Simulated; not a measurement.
# Energy of YbAs along an even scaling of the cell

System: YbAs (Fm-3m, 2 atoms in the cell).
Method: DFT PBE, scalar-relativistic, plane waves, PAW, no spin polarisation.

The 5 runs differ only in the geometry, by an even scaling of the cell at fixed fractional positions. The structure was made by a generator, so it may or may not be a known phase.

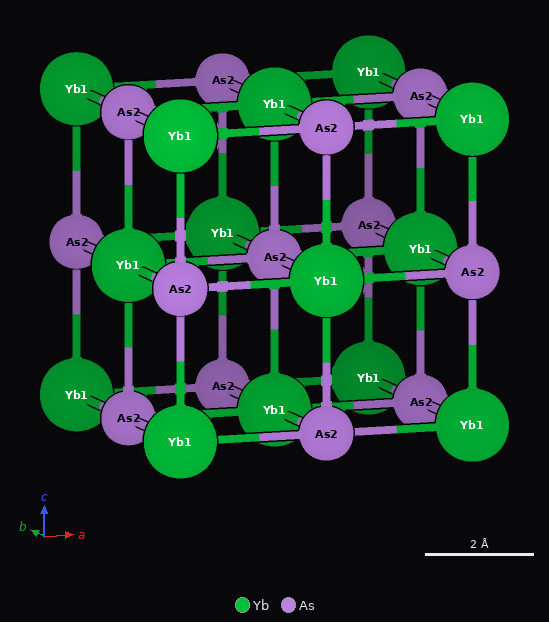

Figure 1. The structure of run 3 (ball-and-stick view of the cell 4 times as large as that of the calculation, set on its symmetry axes, seen slightly off an axis; atoms are numbered from 1 in the order of the input).

## Input of run 3
```yaml
crystal:
  lattice:
    - [0.0, 2.8736052908, 2.8736052908]
    - [2.8736052908, 0.0, 2.8736052908]
    - [2.8736052908, 2.8736052908, 0.0]
  atoms:
    - { symbol: Yb, position: [0.0, 0.0, 0.0] }
    - { symbol: As, position: [0.5, 0.5, 0.5] }
basis:
  ecutwfc: 420
kpoints:
  mp_grid: { grid: [16, 16, 16] }
hamiltonian:
  xc: pbe
scf:
  occupations: { method: gaussian, width: 0.1 }
output:
  forces: true
  stress: true
  eigenvalues: true
```

Command:
```bash
dft run input.yaml --threads 1 --pin off --max-ram 2560MiB --backend cpu --events-out ev --progress --plain --runs-dir out
```

Lattice vectors (Å) and fractional positions of run 3:
```
   0.000000    2.873605    2.873605
   2.873605    0.000000    2.873605
   2.873605    2.873605    0.000000
Yb  0.000000  0.000000  0.000000
As  0.500000  0.500000  0.500000
```

Run 2 differs from it as follows:
```diff
-    - [0.0, 2.8736052908, 2.8736052908]
-    - [2.8736052908, 0.0, 2.8736052908]
-    - [2.8736052908, 2.8736052908, 0.0]
+    - [0.0, 2.8130902616, 2.8130902616]
+    - [2.8130902616, 0.0, 2.8130902616]
+    - [2.8130902616, 2.8130902616, 0.0]
```

## Results, with one run withheld

```csv
run,volume per atom (Å³),"free energy per atom, from the lowest run given (meV)",pressure (GPa)
1,21.527,75.13,9.59
2,22.261,?,?
3,23.729,0.40,1.87
4,25.197,0.00,−1.61
5,26.909,33.58,−4.50
```

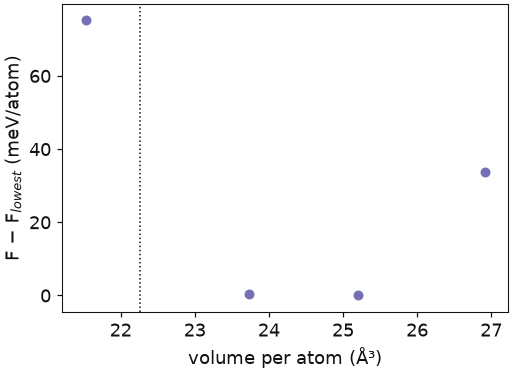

Figure 2. Free energy per atom of the runs given; the dotted line marks run 2.

Fit the runs given and predict run 2.

A quadratic polynomial in V^(−2/3) (the Birch–Murnaghan form), fitted to the 4 runs given, misses them by at most 0.08 meV per atom. With x = V^(−2/3) − 0.11951 Å⁻², it reads F = −3.2616 + 1219.9 x + 7.0498e+05 x² (meV per atom). At run 2 it gives 38.26 meV per atom, and the run itself gives 38.18. The slope of the fit gives a pressure −dF/dV of 6.60 GPa there, and the run prints 6.62 GPa. The fit has its minimum at 24.470 Å³ per atom, where V d²F/dV² gives 57.8 GPa: the bulk modulus at this level, since symmetry fixes the shape and the positions.

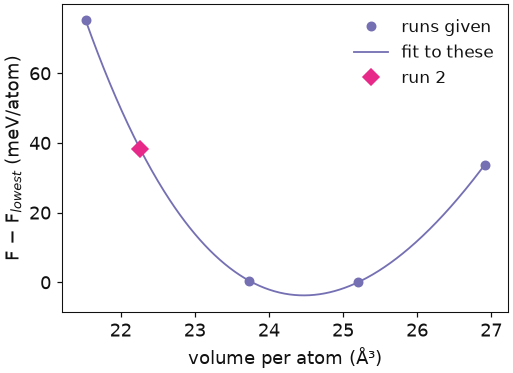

Figure 3. The fit and the withheld run.

## Output, shortened to warnings, some set-up lines, iterations and results (run 2)
```
Basis set: ecut = 420 eV, 893 PW (Γ), exchange–correlation on 54×54×54 points (8 copies of the dense FFT grid, shifted against one another)
Symmetry: 48 space group operations
k-points: 145 of 4096
Initial density: superposition of atomic densities (neutral atoms: chi_scale 0, normalization atom), corrected by the library's trained network
[...]
SCF iter   1: F=—  HF=-18653.347159 eV  |F-HF|=—  |Δ(HF+E_count)|=         —  Δρ=5.08e-3  dr2=1.04e-2  ethr=1.77e-3  ⟨swp⟩=5.2  Hψ=14539  notcnv=0
SCF iter   2: F=—  HF=-18653.343704 eV  |F-HF|=—  |Δ(HF+E_count)|=   3.46e-3  Δρ=2.98e-3  dr2=3.80e-3  ethr=2.66e-5  ⟨swp⟩=2.0  Hψ=7492  notcnv=0  defer=1
SCF iter   3: F=—  HF=-18653.343304 eV  |F-HF|=—  |Δ(HF+E_count)|=   4.00e-4  Δρ=7.57e-4  dr2=2.00e-4  ethr=9.74e-6  ⟨swp⟩=2.4  Hψ=5643  notcnv=0  defer=1
SCF iter   4: F=—  HF=-18653.343264 eV  |F-HF|=—  |Δ(HF+E_count)|=   3.95e-5  Δρ=1.76e-4  dr2=1.59e-5  ethr=5.14e-7  ⟨swp⟩=2.4  Hψ=6007  notcnv=0  defer=1
SCF iter   5: F=—  HF=-18653.343249 eV  |F-HF|=—  |Δ(HF+E_count)|=   1.53e-5  Δρ=5.49e-5  dr2=2.07e-6  ethr=4.09e-8  ⟨swp⟩=2.0  Hψ=6305  notcnv=0  defer=1
SCF iter   6: F=—  HF=-18653.343250 eV  |F-HF|=—  |Δ(HF+E_count)|=   9.44e-7  Δρ=2.95e-5  dr2=4.41e-7  ethr=5.31e-9  ⟨swp⟩=2.8  Hψ=6324  notcnv=0  defer=1
SCF iter   7: F=—  HF=-18653.343250 eV  |F-HF|=—  |Δ(HF+E_count)|=   1.74e-7  Δρ=1.57e-5  dr2=7.19e-8  ethr=2.56e-10  ⟨swp⟩=8.1  Hψ=19122  notcnv=0
SCF iter   8: F=-18653.343249 eV  HF=-18653.343249 eV  |F-HF|=5.05e-8  |Δ(HF+E_count)|=   4.22e-7  Δρ=4.93e-6  dr2=9.93e-9  ethr=1.84e-10  ⟨swp⟩=6.9  Hψ=18490  notcnv=0
SCF 1 converged in 8 iterations: F = -18653.343249 eV  dr2 = 9.93e-9
SCF converged after 8 iterations
Free energy (F): -18653.343249 eV
Harris-Foulkes:  -18653.343249 eV  (|F-HF|=5.05e-8)
Internal energy: -18653.328784 eV  (E = F + TS)
E sigma→0 (E₀):  -18653.336016 eV
Entropy (-TS):   -0.014466 eV (-7.233 meV/atom)
Fermi energy:    12.982916 eV
--- Per-component energies (eV) ---
  E_band       = -110.835400
  E_kinetic    = 470.766491
  E_local      = -7187.485978  (includes V_loc(G=0)·N_el)
  E_nonlocal   = -142.657057
  E_hartree    = 3335.573497
  E_xc         = -249.074998
  E_vxc        = -291.298825  (∫ρ·V_xc dr)
  E_paw        = -9176.723035  (= ΣΔE_a)
  E_vpaw       = 368.690891  (= ΣTr[D̂ρ^β])
  E_aug_tail   = 0.000008  (compensation charges beyond the density's cutoff)
  E_ewald      = -5703.727712
  E_smearing   = -0.014466  (= −TS)
  E_closure    = 0.000000  (closes the sum)
  Σ components = -18653.343249   (vs F -18653.343249, Δ=0.00e0)
--- Forces (eV/Å), atoms counted from 1 ---
  atom   1  Yb     0.00000000    -0.00000000    -0.00000000
  atom   2  As     0.00000000    -0.00000000     0.00000000
  max |Σ_I F_I| component: 4.73e-30 eV/Å
--- Stress (GPa, compression-positive) ---
        6.616136       0.000000       0.000000
        0.000000       6.616136      -0.000000
        0.000000      -0.000000       6.616136
  P = ⅓ Tr σ = 6.6161 GPa (66.161 kbar)
```

Time and hardware: 5 timed runs behind this (PBE single point; inputs of 2 atoms) took 9.7 to 11 s of wall time each (median 10 s), on one thread of Arm Neoverse V1. The hosts were shared, so the times are rough. The program was a development build.
